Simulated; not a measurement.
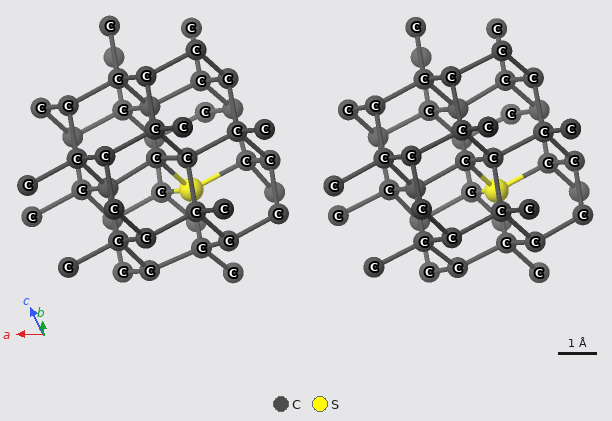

Two geometries of a defect cell of composition C₁₂₇S (cell charge +2), drawn at one scale. One is the start of a relaxation, the other its converged end. The picture is a ball-and-stick view of the atoms within 4.2 Å of the atom that moves most (axes of the cell of the calculation (origin shifted)), seen from a free direction.

Computed with DFT, PBEsol, PAW, plane waves. Settings: plane-wave cutoff 420 eV; k-point mesh 1 × 1 × 1; mesh shifted by (0.25, 0.25, 0.25); no spin polarisation; atoms relaxed in a fixed cell; force threshold 0.03 eV/Å; at most 80 steps.

Which geometry has the lower energy?

The left one is the relaxed one. The atoms of the start lie slightly off their symmetric places, so part of the fall in energy undoes that. The energy falls by 6.061 eV per cell of the calculation in 5 geometry steps. The largest force component goes from 5.9 to 0.0036 eV/Å. The largest moves, 0.15 Å, are those of C atoms. By element the largest moves are C 0.15 Å, S 0.03 Å. The cell stays as it was. Near-neighbour distances that change, for instance: C–S 1.524 → 1.691 Å, C–S 1.547 → 1.694 Å, C–S 1.582 → 1.691 Å, C–C 1.601 → 1.530 Å. Among the angles between lasting bonds that change: C–C–C 106.7° → 113.7°, C–C–S 111.0° → 105.0°, C–C–C 104.9° → 110.7°. Cost: 5.2 s on 1 × NVIDIA GB200 with 8 threads of Arm Neoverse-V2, peak memory 1.8 GiB.

Limits of the set-up: the cell is charged, on a uniform background, and energies carry no finite-size correction.
